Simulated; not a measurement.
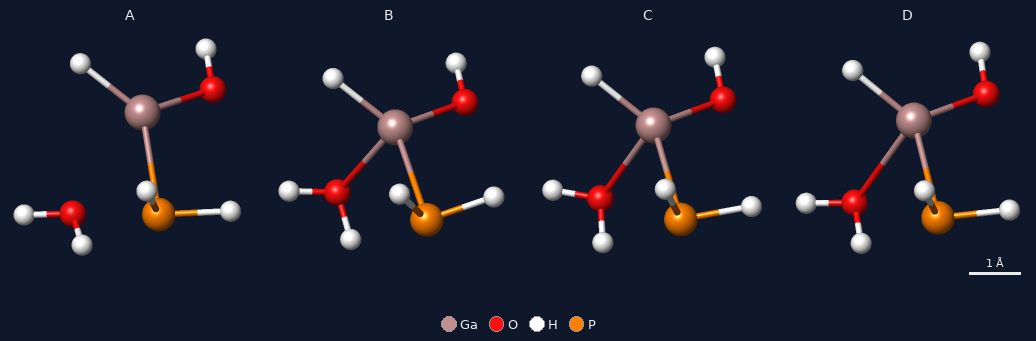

4 geometries from one relaxation of GaPH₆O₂, in shuffled order. Style: ball-and-stick. Shown from a free direction.

The run was meant to prepare an end point of a later path (reaction) calculation, from a guessed geometry; whether the relaxed structure still is that end point isn't judged here.

These are results of an electronic-structure code, RKS B3LYP/def2-mTZVP, not measurements. Settings: no spin polarisation; force threshold 0.03 eV/Å; at most 50 steps.

### Order the frames from highest to lowest energy.

A, D, C, B. They are steps 0, 4, 8, 20, at +20.9 kJ/mol, +8.13 kJ/mol, +1.53 kJ/mol relative to the last. The atom that moves furthest after the best rigid fit is an H atom (0.62 Å). Largest moves by element: H 0.62 Å, O 0.45 Å, Ga 0.34 Å, P 0.25 Å. Among the contacts that change: Ga–O 2.982 → 2.276 Å, Ga–P 2.304 → 2.356 Å, H–O 0.987 → 0.971 Å, Ga–H 1.568 → 1.579 Å. New bonds form, among them: Ga–O (2.98 → 2.28 Å). Bond angles that change, for instance: O–Ga–P 112.8° → 110.5°. After 16 accepted moves (20 points after the start) the energy has fallen by 20.9 kJ/mol. Largest force component: 0.78 eV/Å at the start, 0.016 eV/Å at the end. The line search rejected the trial steps at points 1, 7, 10, 15 of the run, counted from 0. The forces were under the threshold at step 16 (counted from 0), but the run went on from there.

Limits of the set-up: the start holds two separate molecules, 2.6 Å apart at their closest, whose relative position is a soft coordinate and is computed without a dispersion correction.

Cost: a run of the B3LYP/def2-mTZVP relaxation behind this (10 atoms in its input) took 96 s on 4 threads of Intel Xeon Platinum 8259CL (Skylake/Cascade Lake), with a peak memory of 0.33 GiB. Launch command: `dft run input.yaml --threads 4 --pin off --max-ram 5120MiB --backend cpu --events-out ev --progress --plain --runs-dir out`. The host was shared, so the time is rough. The program was a development build.
